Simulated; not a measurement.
# LaP: infrared lines

LaP, cubic, space group F4̄3m (No. 216), with a = 6.628 Å. Zone-centre modes computed with PBE by linear response, at the computed lattice constants. Each line is drawn with a width of 10 cm⁻¹, chosen for the plot; the lines are those of transverse modes, and the longitudinal ones of polar modes lie higher.

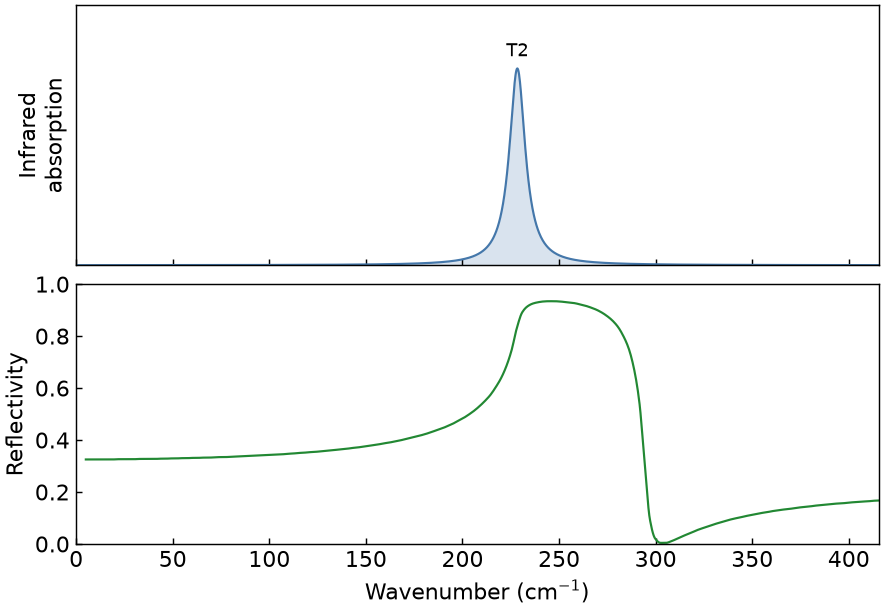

With two atoms in the primitive cell there are 3 optical modes. The two transverse ones lie at 228.4 cm⁻¹; the longitudinal one is lifted by its electric field. The vibrations raise the dielectric constant from 8.03 (electrons alone) to 13.40. By the Lyddane–Sachs–Teller relation the longitudinal partner of the single infrared mode then lies at 295 cm⁻¹. More than 80 % of the light is reflected from about 225 to 285 cm⁻¹: the reststrahlen band. The reflectivity treats each mode as an oscillator whose damping is assumed to be 2 % of its frequency.

This is a hypothetical crystal: its structure was drawn up for calculations, not measured.

Measured cost: 8.5 s on 4 threads of AMD EPYC 9R14 (Zen 4), shared host (DFPT phonons, PBE, LaP, 2 atoms, k-mesh 6×6×6, cutoff 420 eV).
